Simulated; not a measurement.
# Hf2Cd (element-swapped structure): how the settings move a single-point run, part 2 of 2

Question: which choices in the input matter for Hf2Cd (element-swapped structure)?

Reference level DFT r2SCAN, plane waves, PAW, scalar-relativistic, no spin polarisation. Earlier steps stand in the parts before.

**5. Changing settings: n_extra_bands 4, dispersion d3bjatm**

Input file input.yaml:

```yaml
crystal:
  lattice:
    - [0.0, 3.851236, 3.851236]
    - [3.851236, 0.0, 3.851236]
    - [3.851236, 3.851236, 0.0]
  atoms:
    - { symbol: Cd, position: [0.0, 0.0, 0.0] }
    - { symbol: Cd, position: [0.25, 0.25, 0.25] }
    - { symbol: Hf, position: [0.625, 0.625, 0.625] }
    - { symbol: Hf, position: [0.125, 0.625, 0.625] }
    - { symbol: Hf, position: [0.625, 0.625, 0.125] }
    - { symbol: Hf, position: [0.625, 0.125, 0.625] }
  symmetry: { tolerance: 0.0003 }
kpoints:
  mp_grid: { grid: [4, 4, 4], shift: [0, 0, 0] }
magnetization:
  spin_polarized: false
scf:
  occupations: { method: fermi_dirac }
  n_extra_bands: 4
hamiltonian:
  pseudopotentials: { kind: paw }
  xc: r2scan
  dispersion: d3bjatm
basis:
  ecutwfc: 500
output:
  forces: true
  stress: true
  eigenvalues: true
```

The run is started by

```bash
$ dft run input.yaml --threads 1 --pin off --max-ram 2560MiB --backend cpu --events-out ev --progress --plain --runs-dir out
```

Standard output:

```text
Warning: RAYON_NUM_THREADS=1 ignored (pool sized by the plan → 1); use --threads N
scf.n_extra_bands = 4 over 72 filled bands (N_el = 144.0): the run solves 76 bands
Engine: dft, x86_64-unknown-linux-gnu
Pseudopotentials: kind: paw
Pseudopotential: Cd, paw, valence charge 20, recommended cutoff 500 eV (meta_gga), Cd.paw
Pseudopotential: Hf, paw, valence charge 26, recommended cutoff 500 eV (meta_gga), Hf.paw
Functional definition: r2SCAN
  parameter k0 = 0.174
  parameter k1 = 0.065
  parameter a1 = 4.9479
  exchange = r2scan_x(k0 = k0, k1 = k1, a1 = a1)
  correlation = r2scan_c
Crystal: 6 atoms, lattice volume = 114.243 Å³
Basis set: ecut = 500 eV, 2891 PW (Γ), exchange–correlation on 160×160×160 points (64 copies of the dense FFT grid, shifted against one another)
Bands: 76, of which v1, the nominal top of the filled ones, is band 72 counted from 1 (71 counted from 0)
Symmetry: 48 space group operations
Space group: Fd-3m (ITA 227), of the structure as read, at distance tolerance 1.5e-3 Å
k-points: 8 of 64
Non-local potential: Cd, projectors of the file, l = 0: 3, l = 1: 2, l = 2: 2, l = 3: 1
Non-local potential: Hf, projectors of the file, l = 0: 3, l = 1: 2, l = 2: 2, l = 3: 3
PAW form: soft (Blöchl's): semilocal exchange-correlation on the pseudo side does not see the compensation charge
PAW frozen core: Cd, regenerated for the run's functional (the file was generated under x = pbe(κ = 0.804, μ = 0.2195149727645171), c = pbe(β = 0.06672455060314922))
PAW frozen core: Hf, regenerated for the run's functional (the file was generated under x = pbe(κ = 0.804, μ = 0.2195149727645171), c = pbe(β = 0.06672455060314922))
PAW one-centre angular grid: Cd, 590 points (default); XC on 160 Gauss nodes
PAW one-centre angular grid: Hf, 974 points (default); XC on 160 Gauss nodes
Initial density: superposition of atomic densities (neutral atoms: chi_scale 0, normalization atom), corrected by the library's trained network
Initial wavefunctions: pseudopotential atomic-orbital guess
Functional: x = r2scan, c = r2scan; τ floored in thin density (d = 2e-4 eV/Å³)
SCF iter   1: F=—  HF=-79465.991125 eV  |F-HF|=—  |Δ(HF+E_count)|=         —  Δρ=1.01e-2  dr2=1.07e-1  dr2_τ=1.15e-1  ethr=1.77e-3  ⟨swp⟩=4.1  Hψ=1863  notcnv=0
preconditioner: auto → Kerker (q_TF=auto, 2.836 Å⁻¹)  [metal: Δε(μ)=0.034 eV  Ē_g=14.707 eV  σ=0.100 eV  W_gap=0.08  n_scr=58 (ndim 8)  ℏωp=38.1 eV  f_vac=0.000  D(μ)=5.29/eV (n_scr^D=58)]
SCF iter   2: F=—  HF=-79466.258239 eV  |F-HF|=—  |Δ(HF+E_count)|=   2.67e-1  Δρ=5.23e-3  dr2=1.71e-2  dr2_τ=4.45e-3  ethr=7.41e-5  ⟨swp⟩=2.0  Hψ=1373  notcnv=0
SCF iter   3: F=—  HF=-79466.245482 eV  |F-HF|=—  |Δ(HF+E_count)|=   1.28e-2  Δρ=3.87e-3  dr2=1.26e-2  dr2_τ=4.54e-4  ethr=1.19e-5  ⟨swp⟩=2.0  Hψ=968  notcnv=0
SCF iter   4: F=—  HF=-79466.247234 eV  |F-HF|=—  |Δ(HF+E_count)|=   1.75e-3  Δρ=1.16e-3  dr2=1.43e-3  dr2_τ=6.89e-5  ethr=8.76e-6  ⟨swp⟩=2.0  Hψ=1091  notcnv=0
SCF iter   5: F=—  HF=-79466.247636 eV  |F-HF|=—  |Δ(HF+E_count)|=   4.02e-4  Δρ=4.19e-4  dr2=2.14e-4  dr2_τ=4.93e-6  ethr=9.92e-7  ⟨swp⟩=2.0  Hψ=1115  notcnv=0
SCF iter   6: F=—  HF=-79466.247681 eV  |F-HF|=—  |Δ(HF+E_count)|=   4.45e-5  Δρ=1.09e-4  dr2=1.85e-5  dr2_τ=8.49e-7  ethr=1.49e-7  ⟨swp⟩=2.4  Hψ=1214  notcnv=0
SCF iter   7: F=—  HF=-79466.247677 eV  |F-HF|=—  |Δ(HF+E_count)|=   3.61e-6  Δρ=3.97e-5  dr2=2.24e-6  dr2_τ=9.22e-8  ethr=1.28e-8  ⟨swp⟩=2.0  Hψ=873  notcnv=0
SCF iter   8: F=—  HF=-79466.247677 eV  |F-HF|=—  |Δ(HF+E_count)|=   5.14e-8  Δρ=1.75e-5  dr2=2.24e-7  dr2_τ=2.32e-8  ethr=1.56e-9  ⟨swp⟩=2.0  Hψ=1135  notcnv=0
SCF iter   9: F=-79466.247677 eV  HF=-79466.247677 eV  |F-HF|=1.71e-8  |Δ(HF+E_count)|=   1.80e-7  Δρ=4.23e-6  dr2=2.54e-8  dr2_τ=3.96e-9  ethr=6.94e-11  ⟨swp⟩=4.6  Hψ=2399  notcnv=0
SCF 1 converged in 9 iterations: F = -79466.247677 eV  dr2 = 2.54e-8
SCF converged after 9 iterations
Free energy (F): -79466.247677 eV
Harris-Foulkes:  -79466.247677 eV  (|F-HF|=1.71e-8)
Internal energy: -79466.084737 eV  (E = F + TS)
E sigma→0 (E₀):  -79466.166207 eV
Entropy (-TS):   -0.162940 eV (-27.157 meV/atom)
Fermi energy:    21.204432 eV
--- Per-component energies (eV) ---
  E_band       = -299.425948
  E_kinetic    = 2755.253770
  E_local      = -25447.097962  (includes V_loc(G=0)·N_el)
  E_nonlocal   = -4927.326968
  E_hartree    = 12183.125402
  E_xc         = -1486.557998
  E_vxc        = -1692.828982  (∫ρ·V_xc dr)
  E_paw        = -36023.672416  (= ΣΔE_a)
  E_vpaw       = 4549.950834  (= ΣTr[D̂ρ^β])
  E_aug_tail   = 0.000007  (compensation charges beyond the density's cutoff)
  E_vtau       = 96.377035  (kinetic-family band-sum trace: ∫τ·v_τ [+ j·A + Jᵃ·Aᵃ] dr)
  E_ewald      = -26518.762408
  E_disp       = -1.202709  (pairwise vdW)
  E_core_change = 0.156546  (= ΣΔE_core)
  E_smearing   = -0.162940  (= −TS)
  E_closure    = 0.000000  (closes the sum)
  Σ components = -79466.247677   (vs F -79466.247677, Δ=0.00e0)
--- Forces (eV/Å), atoms counted from 1 ---
  atom   1  Cd     0.00000000     0.00000000    -0.00000000
  atom   2  Cd     0.00000000    -0.00000000    -0.00000000
  atom   3  Hf     0.00000000    -0.00000000    -0.00000000
  atom   4  Hf     0.00000000    -0.00000000    -0.00000000
  atom   5  Hf     0.00000000    -0.00000000     0.00000000
  atom   6  Hf     0.00000000    -0.00000000     0.00000000
  max |Σ_I F_I| component: 9.25e-18 eV/Å
--- Stress (GPa, compression-positive) ---
       15.110868      -0.000000       0.000000
       -0.000000      15.110868       0.000000
       -0.000000      -0.000000      15.110868
  P = ⅓ Tr σ = 15.1109 GPa (151.109 kbar)
--- Band table (eV; the first three rows and the last of 8) ---
  k-point 0: bands = ["-84.5684", "-84.5678", "-44.6885", "-44.6885", "-44.6885", "-44.6837", "-44.6837", "-44.6837", "-42.0668", "-41.7765", "-41.7765", "-41.7765", "-11.9294", "-10.7552", "-10.7552", "-10.7552", "-10.3790", "-10.3790", "-9.4349", "-9.4349", "-9.4349", "-9.1375", "-9.1375", "-9.1375", "9.5114", "9.5680", "9.5680", "9.5680", "9.5771", "9.5771", "9.6170", "9.6170", "9.6170", "9.6470", "9.6678", "9.6678", "9.6678", "9.7048", "9.7048", "9.7048", "9.7169", "9.7169", "9.7249", "9.7249", "9.7249", "9.7322", "9.7442", "9.7442", "9.7442", "9.7886", "9.7886", "9.7886", "11.8511", "11.8511", "11.8511", "11.8824", "11.8824", "12.2093", "12.2093", "12.2093", "12.2159", "12.2159", "12.5109", "15.7992", "17.8901", "17.8901", "17.8901", "18.7247", "18.7247", "18.7247", "20.4591", "20.4591", "21.4181", "22.8912", "22.8912", "22.8912"]
  k-point 1: bands = ["-84.5683", "-84.5678", "-44.6887", "-44.6887", "-44.6883", "-44.6840", "-44.6836", "-44.6836", "-42.0370", "-41.8077", "-41.7766", "-41.7766", "-11.7206", "-10.6807", "-10.6622", "-10.6622", "-10.3106", "-10.3106", "-9.5879", "-9.5879", "-9.5070", "-9.4346", "-9.1720", "-9.1720", "9.5266", "9.5686", "9.5827", "9.5827", "9.5877", "9.5877", "9.6127", "9.6272", "9.6272", "9.6541", "9.6663", "9.6663", "9.6772", "9.6793", "9.7018", "9.7018", "9.7043", "9.7043", "9.7084", "9.7227", "9.7227", "9.7256", "9.7331", "9.7331", "9.7420", "9.7589", "9.7589", "9.7880", "11.8019", "11.8019", "11.8775", "11.9409", "11.9409", "12.1222", "12.1558", "12.1558", "12.2437", "12.2437", "13.2264", "16.3772", "17.2053", "18.4399", "18.4468", "18.4468", "19.1146", "19.1146", "20.6753", "20.6753", "21.6315", "22.4785", "22.4785", "22.9654"]
  k-point 2: bands = ["-84.5683", "-84.5679", "-44.6888", "-44.6888", "-44.6881", "-44.6843", "-44.6834", "-44.6834", "-41.9953", "-41.8507", "-41.7766", "-41.7766", "-11.4826", "-10.5885", "-10.5885", "-10.2727", "-10.2375", "-10.0340", "-10.0340", "-9.9461", "-9.9461", "-9.4343", "-9.1901", "-9.1901", "9.5453", "9.5727", "9.5899", "9.5899", "9.6115", "9.6172", "9.6172", "9.6422", "9.6490", "9.6490", "9.6684", "9.6685", "9.6685", "9.6702", "9.6702", "9.6891", "9.6910", "9.6910", "9.6936", "9.7107", "9.7143", "9.7143", "9.7258", "9.7258", "9.7351", "9.7351", "9.7410", "9.7875", "11.8049", "11.8523", "11.8523", "11.8795", "11.8795", "12.1309", "12.1701", "12.1701", "12.2215", "12.2215", "15.0141", "15.1450", "16.9898", "18.9181", "19.2921", "19.2921", "19.6039", "19.6039", "20.6208", "20.6208", "21.6940", "21.7547", "22.6563", "22.6563"]
  k-point 7: bands = ["-84.5681", "-84.5681", "-44.6892", "-44.6892", "-44.6861", "-44.6861", "-44.6831", "-44.6831", "-41.9234", "-41.9234", "-41.7768", "-41.7768", "-10.9545", "-10.9545", "-10.4226", "-10.4226", "-10.0765", "-10.0765", "-10.0489", "-10.0489", "-9.6462", "-9.6462", "-9.3694", "-9.3694", "9.5851", "9.5851", "9.5895", "9.5895", "9.6167", "9.6167", "9.6280", "9.6280", "9.6439", "9.6439", "9.6694", "9.6694", "9.6742", "9.6742", "9.6787", "9.6787", "9.6839", "9.6839", "9.7025", "9.7025", "9.7085", "9.7085", "9.7263", "9.7263", "9.7277", "9.7277", "9.7324", "9.7324", "11.7602", "11.7602", "11.9460", "11.9460", "11.9873", "11.9873", "12.0557", "12.0557", "12.3274", "12.3274", "16.0507", "16.0507", "17.2213", "17.2213", "19.7122", "19.7122", "19.9287", "19.9287", "20.4321", "20.4321", "21.3760", "21.3760", "22.0984", "22.0984"]
```

Run time: 4.9 s. Hardware: 1 thread of AMD EPYC 9R45 (Zen 5), shared host; peak memory 0.78 GiB.

The energy moves by -200.5 meV/atom, nearly all of it the dispersion term itself (-200.5 meV/atom); that offset belongs to the model and is no gain or loss of stability; the pressure goes from 16.4 to 15.1 GPa.

**6. Changed: occupations.method gaussian, occupations.width 0.1**

Input file input.yaml:

```yaml
crystal:
  lattice:
    - [0.0, 3.851236, 3.851236]
    - [3.851236, 0.0, 3.851236]
    - [3.851236, 3.851236, 0.0]
  atoms:
    - { symbol: Cd, position: [0.0, 0.0, 0.0] }
    - { symbol: Cd, position: [0.25, 0.25, 0.25] }
    - { symbol: Hf, position: [0.625, 0.625, 0.625] }
    - { symbol: Hf, position: [0.125, 0.625, 0.625] }
    - { symbol: Hf, position: [0.625, 0.625, 0.125] }
    - { symbol: Hf, position: [0.625, 0.125, 0.625] }
  symmetry: { tolerance: 0.0003 }
kpoints:
  mp_grid: { grid: [4, 4, 4], shift: [0, 0, 0] }
magnetization:
  spin_polarized: false
scf:
  occupations: { method: gaussian, width: 0.1 }
hamiltonian:
  pseudopotentials: { kind: paw }
  xc: r2scan
basis:
  ecutwfc: 500
output:
  forces: true
  stress: true
  eigenvalues: true
```

The run is started by

```bash
$ dft run input.yaml --threads 1 --pin off --max-ram 2560MiB --backend cpu --events-out ev --progress --plain --runs-dir out
```

Standard output, cut to the lines that bear on the results:

```text
Warning: RAYON_NUM_THREADS=1 ignored (pool sized by the plan → 1); use --threads N
[...]
[... 4 set-up lines as earlier in the session ...]
[...]
Crystal: 6 atoms, lattice volume = 114.243 Å³
Basis set: ecut = 500 eV, 2891 PW (Γ), exchange–correlation on 160×160×160 points (64 copies of the dense FFT grid, shifted against one another)
Bands: 87, of which v1, the nominal top of the filled ones, is band 72 counted from 1 (71 counted from 0)
[... 2 set-up lines as earlier in the session ...]
k-points: 8 of 64
[...]
SCF iter   1: F=—  HF=-79464.705982 eV  |F-HF|=—  |Δ(HF+E_count)|=         —  Δρ=1.07e-2  dr2=1.18e-1  dr2_τ=1.16e-1  ethr=1.77e-3  ⟨swp⟩=5.0  Hψ=2047  notcnv=0  defer=14
[...]
SCF iter   9: F=-79464.962386 eV  HF=-79464.962386 eV  |F-HF|=1.78e-8  |Δ(HF+E_count)|=   2.70e-7  Δρ=4.78e-6  dr2=2.71e-8  dr2_τ=3.32e-9  ethr=6.94e-11  ⟨swp⟩=9.4  Hψ=2981  notcnv=0
[...]
SCF converged after 9 iterations
Free energy (F): -79464.962386 eV
[...]
E sigma→0 (E₀):  -79464.939073 eV
Entropy (-TS):   -0.046626 eV (-7.771 meV/atom)
Fermi energy:    21.218944 eV
[...]
--- Forces (eV/Å), atoms counted from 1 ---
  atom   1  Cd     0.00000000     0.00000000    -0.00000000
  atom   2  Cd     0.00000000    -0.00000000    -0.00000000
  atom   3  Hf     0.00000000    -0.00000000     0.00000000
  atom   4  Hf     0.00000000    -0.00000000     0.00000000
  atom   5  Hf     0.00000000    -0.00000000    -0.00000000
  atom   6  Hf     0.00000000    -0.00000000    -0.00000000
[...]
--- Stress (GPa, compression-positive) ---
       16.228036      -0.000000       0.000000
       -0.000000      16.228036       0.000000
       -0.000000      -0.000000      16.228036
  P = ⅓ Tr σ = 16.2280 GPa (162.280 kbar)
--- Band table (eV; the first three rows and the last of 8) ---
[...]
```

Wall time 5 s (1 thread of AMD EPYC 9R45 (Zen 5), shared host); peak memory 0.77 GiB.

Changing the smearing moves the energy by +4.1 meV/atom (σ→0 values).

**7. Side by side**

The summary covers parts 1 to 2.

```csv
run,ending,energy change,pressure (GPa),gap (eV),force (eV/Å),cycles,time
reference,converged,0,16.4,0.02,0.00,9,5 s
"1: mp_grid.grid [3, 3, 3], lower_state_search light, pseudopotentials.kind nc, pseudopotentials.accuracy standard",converged,not comparable,16.1,0.00,0.00,9,2.1 s
"2: starting moments, spin_polarized true",converged,0.0 meV/atom,16.4,0.02,0.00,20,3.6 min
"3: n_extra_bands 4, dispersion d3bjatm",converged,-200.5 meV/atom (offset of the dispersion model),15.1,0.02,0.00,9,4.9 s
"4: occupations.method gaussian, occupations.width 0.1",converged,+4.1 meV/atom (σ→0),16.2,0.02,0.00,9,5 s
```

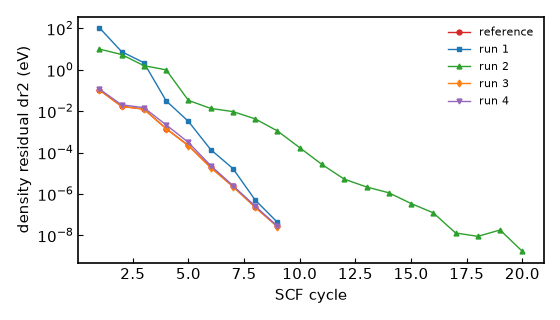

Residual by cycle in the longest SCF loop of each run; runs are numbered as in the table.

What this shows: Run 1 ran under the cutoff that the potentials recommend, as the log warns, so basis error is mixed into its values, and swamps them where the cutoff is far short. Of the variants the dearest is «starting moments, spin_polarized true» (3.6 min), the cheapest «mp_grid.grid [3, 3, 3], lower_state_search light, pseudopotentials.kind nc, pseudopotentials.accuracy standard» (2.1 s), on a shared host. The structure is not at rest: the sound run finds 16 GPa, so these are no properties of the relaxed crystal. 

Caveats on the reference run: its mesh is coarse for a cell with so small a gap or none; the structure is made up and not relaxed.
